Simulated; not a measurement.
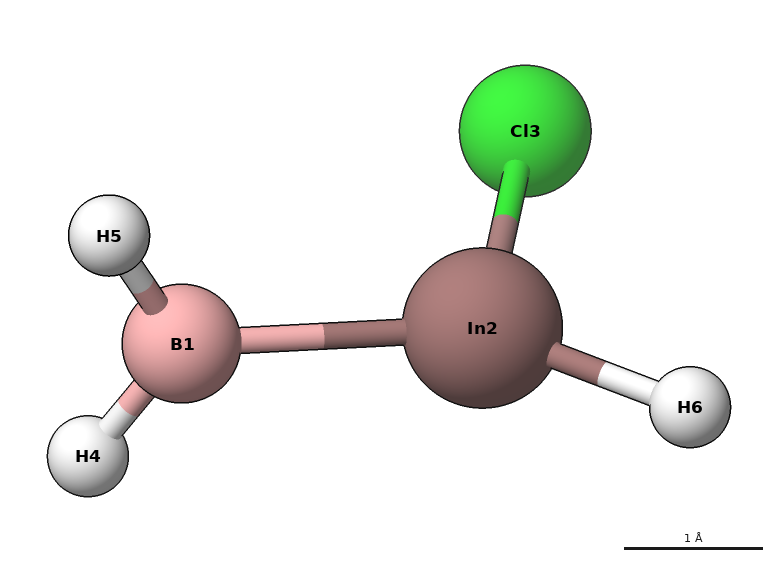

Numbered structure. The computed structure is the end point of a PBE0-D4/def2-TZVP optimisation. No frequency run is at hand to confirm it as a minimum.

### What is the geometry at B1?

B1 has 3 neighbours (In2 at 2.23, H4 at 1.19, H5 at 1.19 Å); the arrangement is trigonal planar.

### What is the geometry at In2?

In2 has 3 neighbours (B1 at 2.23, Cl3 at 2.37, H6 at 1.71 Å); the arrangement is trigonal planar.

The PBE0-D4/def2-TZVP relaxation behind this (6 atoms in its input) needed 26 s (wall time) on 2 threads of Arm Neoverse V1. The host was shared, and the program was a development build.
